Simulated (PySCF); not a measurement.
| atom | x (Å) | y (Å) | z (Å) |
| --- | --- | --- | --- |
| C | -1.3987 | -1.2946 | -1.6012 |
| C | -0.7402 | -1.4956 | -0.2481 |
| C | -0.4279 | -0.1957 | 0.4623 |
| O | 0.3695 | 0.6752 | -0.3122 |
| C | 1.6775 | 0.2985 | -0.5193 |
| C | 2.4909 | 1.5171 | -0.8551 |
| F | 1.7510 | -0.5901 | -1.5808 |
| C | -1.5722 | 0.6170 | 1.0765 |
| C | -0.7850 | 0.4482 | 2.3775 |
| O | 0.1565 | -0.4199 | 1.7396 |
| H | -1.6490 | -2.2602 | -2.0640 |
| H | -0.7252 | -0.7536 | -2.2794 |
| H | -2.3319 | -0.7150 | -1.5136 |
| H | -1.3832 | -2.0828 | 0.4265 |
| H | 0.2006 | -2.0587 | -0.3544 |
| H | 2.0627 | -0.2384 | 0.3651 |
| H | 2.5008 | 2.2092 | -0.0022 |
| H | 3.5222 | 1.2300 | -1.1001 |
| H | 2.0419 | 2.0251 | -1.7205 |
| H | -2.5464 | 0.1117 | 1.0543 |
| H | -1.6576 | 1.6336 | 0.6748 |
| H | -1.3079 | -0.0580 | 3.2051 |
| H | -0.3092 | 1.3659 | 2.7635 |

Geometry: PBE0-D3(BJ)/def2-SVP.

These are results of PBE0/def2-SVPD, SCF density, gas phase in PySCF 2.14.0, not measurements.

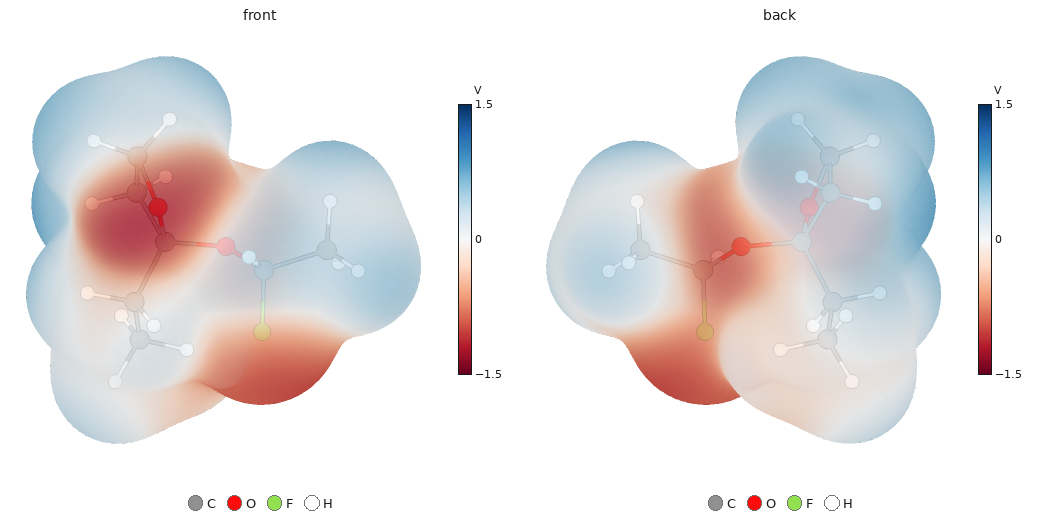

C$_{7}$H$_{13}$FO$_{2}$. The molecular electrostatic potential painted on the density surface at 0.001 e/bohr³, seen from the front and from behind; the colour scale runs from red (negative) to blue (positive).

**Where is the surface potential most negative and most positive?**

The most negative region (about −1.2 V, or −28 kcal/mol for a unit charge) lies over O10, the most positive (about +0.7 V, or +16 kcal/mol for a unit charge) over H20. O10 is a likely acceptor of a hydrogen bond.

**What dipole moment does the calculation give?**

Its dipole moment is 2.00 D.

The TDDFT PBE0/def2-SVPD run behind this (23 atoms in its input) took 13 min (wall time) on one thread of Arm Neoverse V2, with a peak memory of 1.4 GiB. The host was shared with other jobs, which can slow a run.
